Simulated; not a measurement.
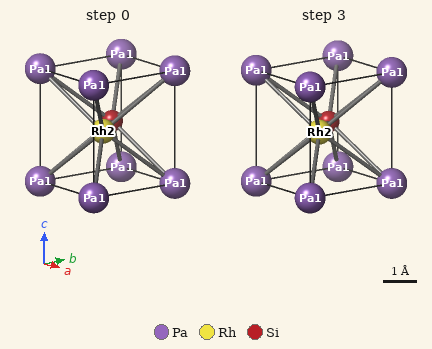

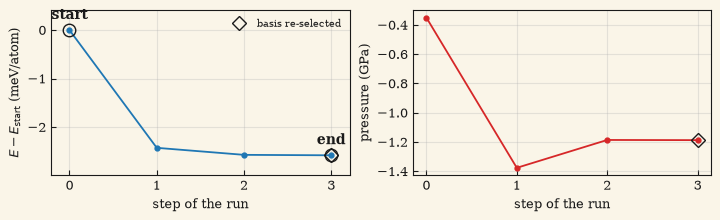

First and last geometry of a relaxation of solid PaSiRh (built on the BaPtSb type) (coarse preliminary run), with the history of the run. Style: ball-and-stick. Shown: the cell of the calculation, slightly off an axis.

Case: volume 18.206 Å^3/atom.

The calculation used DFT PBEsol, scalar-relativistic, plane waves, PAW. (plane-wave cutoff 420 eV; k-point mesh 6 × 6 × 4; occupations gaussian; smearing width 0.05 eV; collinear spin; cell relaxed at fixed volume; force threshold 0.04 eV/Å; at most 40 steps)

> What do the curves and the structures tell?

It converged. The atoms keep their places relative to the cell (all moves are under 0.005 Å). The drawn cell changes at constant volume: a = b 4.222 → 4.253 Å (+0.7 %), c 3.538 → 3.487 Å (−1.4 %). Among the contacts that change: Pa–Pa 3.538 → 3.487 Å, Rh–Si 2.438 → 2.455 Å. The space group stays P-6m2 (No. 187). After 2 accepted moves (3 points after the start) the energy has fallen by 2.6 meV per atom. All forces vanish by symmetry, so only the cell relaxes. The pressure goes from −0.35 to −1.19 GPa. At 1 point the geometry stayed and the basis and grid were re-selected for the new cell (energy shift of less than 0.05 meV per atom at most each time). The program noted that the starting moments weren't kept.

```csv
step,"E − E(0), meV/atom","pressure, GPa",note
0,0.00,-0.35,
1,-2.43,-1.38,
2,-2.57,-1.19,
3,-2.58,-1.19,"same geometry, new basis"
```

Limits of the set-up: the k-point mesh is coarse for a cell with partly filled bands.

Run time: a run of the PBEsol fixed-volume relaxation behind this (3 atoms in its input) took 6.9 s on 4 threads (processor not recorded). The program was a development build.
